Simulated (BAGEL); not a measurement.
# GeN2H4 (SMILES [NH2][Ge][NH2]): RI-MP2/def2-SVPD (density fitting with qzvpp-jkfit)

What is the energy change on altering one bond length of GeN2H4 at RI-MP2/def2-SVPD (density fitting with qzvpp-jkfit)? 

The calculation is run with BAGEL 1.2.2.

5 further runs of the same task are left out: 4 that didn't finish, 1 set aside as unsound or not needed.

### 1 The structure to begin with

GeN2H4: 7 atoms, total charge 0, spin state singlet. As SMILES, `[NH2][Ge][NH2]`. The shape is that of a PBE0-D4/def2-TZVP optimisation. This is one conformer, not always the lowest.

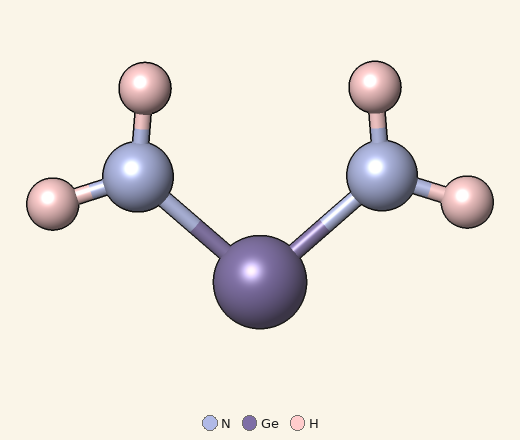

Viewed from a chosen angle; nitrogen light blue, germanium purple, hydrogen pink.

### 2 The energy at RI-MP2/def2-SVPD (density fitting with qzvpp-jkfit)

Input file input.json:

```json
{ "bagel" : [

{
  "title" : "molecule",
  "basis" : "def2-svpd.json",
  "df_basis" : "qzvpp-jkfit",
  "angstrom" : true,
  "geometry" : [
    { "atom" : "N", "xyz" : [   -1.179700,    0.092100,   -0.683900 ] },
    { "atom" : "Ge", "xyz" : [   -0.069700,   -1.237600,   -0.102500 ] },
    { "atom" : "N", "xyz" : [    1.194700,   -0.165000,    0.665000 ] },
    { "atom" : "H", "xyz" : [   -2.029900,   -0.124000,   -1.176400 ] },
    { "atom" : "H", "xyz" : [   -1.047800,    1.084700,   -0.566600 ] },
    { "atom" : "H", "xyz" : [    1.191600,    0.842500,    0.702200 ] },
    { "atom" : "H", "xyz" : [    2.002000,   -0.560700,    1.116500 ] }
  ]
},
{
  "title" : "hf"
},
{
  "title" : "mp2",
  "ncore" : 11
}

]}
```

The basis set def2-SVPD is read from a file made from the Basis Set Exchange's data (not shown).

On the command line:

```console
$ BAGEL_NUM_THREADS=1 BAGEL input.json > input.out
```

Output:

```text
* using 1 threads per process

  ===============================================================
  ===============================================================

  *** Geometry ***

  { "atom" : "N", "xyz" : [     -2.229310,      0.174044,     -1.292384 ] },
  { "atom" : "Ge", "xyz" : [     -0.131714,     -2.338725,     -0.193697 ] },
  { "atom" : "N", "xyz" : [      2.257656,     -0.311805,      1.256668 ] },
  { "atom" : "H", "xyz" : [     -3.835955,     -0.234326,     -2.223074 ] },
  { "atom" : "H", "xyz" : [     -1.980055,      2.049786,     -1.070719 ] },
  { "atom" : "H", "xyz" : [      2.251798,      1.592094,      1.326966 ] },
  { "atom" : "H", "xyz" : [      3.783232,     -1.059569,      2.109879 ] },

  Number of auxiliary basis functions:      492

  Since a DF basis is specified, we compute 2- and 3-index integrals:
    o Being stored without compression. Storage requirement is 0.048 GB

  Number of basis functions:      110
  Number of electrons      :       50

    * METHOD: MOLECULE                             0.41

  *** RHF ***

  === Nuclear Repulsion ===
   186.5224195989

      * DIIS with orbital gradients will be used.

  === RHF iteration (def2-svpd.json) ===
      0      -2185.99071462          0.02190265           0.12
      1      -2186.15866111          0.01665342           0.11
      2      -2186.28407697          0.00150699           0.12
      3      -2186.28623423          0.00025445           0.13
      4      -2186.28630428          0.00010317           0.12
      5      -2186.28631344          0.00002687           0.11
      6      -2186.28631441          0.00000848           0.12
      7      -2186.28631451          0.00000264           0.13
      8      -2186.28631453          0.00000127           0.13
      9      -2186.28631453          0.00000055           0.13
     10      -2186.28631453          0.00000012           0.13
     11      -2186.28631453          0.00000006           0.15
     12      -2186.28631453          0.00000001           0.13
     13      -2186.28631453          0.00000000           0.12
    * SCF iteration converged.

    * Permanent dipole moment:
           (   -0.034759,    -0.566452,    -0.046792) a.u.

    * METHOD: HF                                   2.12

  *** RHF ***

  === Nuclear Repulsion ===
   186.5224195989

      * DIIS with orbital gradients will be used.

  === RHF iteration (def2-svpd.json) ===
      0      -2186.28631453          0.00000000           0.12
    * SCF iteration converged.

    * Permanent dipole moment:
           (   -0.034759,    -0.566452,    -0.046792) a.u.

  === DF-MP2 calculation ===

    * freezing 11 orbitals
    * 3-index integral transformation done
    * assembly done

      MP2 correlation energy:   -0.5900833062      0.08

      MP2 total energy:       -2186.8763978332

    * METHOD: MP2                                  0.34

  ===============================================================
```

Wall time 3.3 s (1 thread of Intel Xeon Platinum 8259CL at 2.50GHz (Skylake/Cascade Lake), shared host); peak memory 0.16 GiB.

### 3 The distorted shape, same level

Input file job.json:

```json
{ "bagel": [

{
  "title": "molecule",
  "basis": "def2-svpd.json",
  "df_basis": "qzvpp-jkfit",
  "angstrom": true,
  "geometry": [
    { "atom": "N", "xyz": [   -1.178150,   -0.411663,   -0.702500 ] },
    { "atom": "Ge", "xyz": [   -0.068150,   -1.741363,   -0.121100 ] },
    { "atom": "N", "xyz": [    1.196250,   -0.668763,    0.646400 ] },
    { "atom": "H", "xyz": [   -2.028350,   -0.627763,   -1.195000 ] },
    { "atom": "H", "xyz": [   -1.046250,    0.580937,   -0.585200 ] },
    { "atom": "H", "xyz": [    1.191600,    0.842500,    0.702200 ] },
    { "atom": "H", "xyz": [    2.003550,   -1.064463,    1.097900 ] }
  ]
},
{
  "title": "hf"
},
{
  "title": "mp2",
  "ncore": 11
}

]}
```

The basis set def2-SVPD is read from a file made from the Basis Set Exchange's data (not shown).

On the command line:

```console
$ BAGEL_NUM_THREADS=1 BAGEL job.json > job.out
```

Output:

```text
* using 1 threads per process

  ===============================================================
  ===============================================================

  *** Geometry ***

  { "atom" : "N", "xyz" : [     -2.226381,     -0.777930,     -1.327533 ] },
  { "atom" : "Ge", "xyz" : [     -0.128785,     -3.290699,     -0.228846 ] },
  { "atom" : "N", "xyz" : [      2.260585,     -1.263779,      1.221519 ] },
  { "atom" : "H", "xyz" : [     -3.833026,     -1.186300,     -2.258223 ] },
  { "atom" : "H", "xyz" : [     -1.977126,      1.097812,     -1.105868 ] },
  { "atom" : "H", "xyz" : [      2.251798,      1.592094,      1.326966 ] },
  { "atom" : "H", "xyz" : [      3.786161,     -2.011544,      2.074730 ] },

  Number of auxiliary basis functions:      492

  Since a DF basis is specified, we compute 2- and 3-index integrals:
    o Being stored without compression. Storage requirement is 0.048 GB

  Number of basis functions:      110
  Number of electrons      :       50

    * METHOD: MOLECULE                             0.72

  *** RHF ***

  === Nuclear Repulsion ===
   184.2028221398

      * DIIS with orbital gradients will be used.

  === RHF iteration (def2-svpd.json) ===
      0      -2185.88505101          0.02164813           0.22
      1      -2186.03089079          0.01775693           0.21
      2      -2186.18360645          0.00173218           0.12
      3      -2186.18615500          0.00087395           0.13
      4      -2186.18666793          0.00019788           0.12
      5      -2186.18671405          0.00005321           0.12
      6      -2186.18671912          0.00002111           0.18
      7      -2186.18671980          0.00000780           0.18
      8      -2186.18671988          0.00000352           0.18
      9      -2186.18671989          0.00000130           0.18
     10      -2186.18671989          0.00000071           0.14
     11      -2186.18671990          0.00000024           0.12
     12      -2186.18671990          0.00000011           0.12
     13      -2186.18671990          0.00000005           0.16
     14      -2186.18671990          0.00000002           0.13
     15      -2186.18671990          0.00000001           0.13
    * SCF iteration converged.

    * Permanent dipole moment:
           (    0.047921,    -0.505001,     0.003212) a.u.

    * METHOD: HF                                   3.05

  *** RHF ***

  === Nuclear Repulsion ===
   184.2028221398

      * DIIS with orbital gradients will be used.

  === RHF iteration (def2-svpd.json) ===
      0      -2186.18671990          0.00000001           0.11
    * SCF iteration converged.

    * Permanent dipole moment:
           (    0.047921,    -0.505002,     0.003212) a.u.

  === DF-MP2 calculation ===

    * freezing 11 orbitals
    * 3-index integral transformation done
    * assembly done

      MP2 correlation energy:   -0.6056138453      0.08

      MP2 total energy:       -2186.7923337406

    * METHOD: MP2                                  0.34

  ===============================================================
```

Run time: 4.5 s. Hardware: 1 thread of Intel Xeon Platinum 8259CL at 2.50GHz (Skylake/Cascade Lake), shared host; peak memory 0.15 GiB.

### 4 What came out

Level: RI-MP2/def2-SVPD (density fitting with qzvpp-jkfit), 11 core orbitals frozen.

| quantity | value |
| --- | --- |
| first shape: total energy | -2186.87640 Eh |
| first shape: correlation energy (11 core orbitals frozen) | -590.1 mEh |
| distorted shape: total energy | -2186.79233 Eh |
| distorted shape: correlation energy (11 core orbitals frozen) | -605.6 mEh |
| energy change with the N3–H6 bond stretched from 1.008 to 1.512 Å | 2.288 eV |

In words: One bond (distorted shape) is far stretched, which a spin-restricted single reference describes badly; perturbation theory on it can break down and give far too much correlation. With the N3–H6 bond stretched from 1.008 to 1.512 Å the energy rises by 2.29 eV (221 kJ/mol). The first shape isn't relaxed at this level, so the change isn't measured from a minimum. A restricted reference can't describe the breaking bond well at this length.
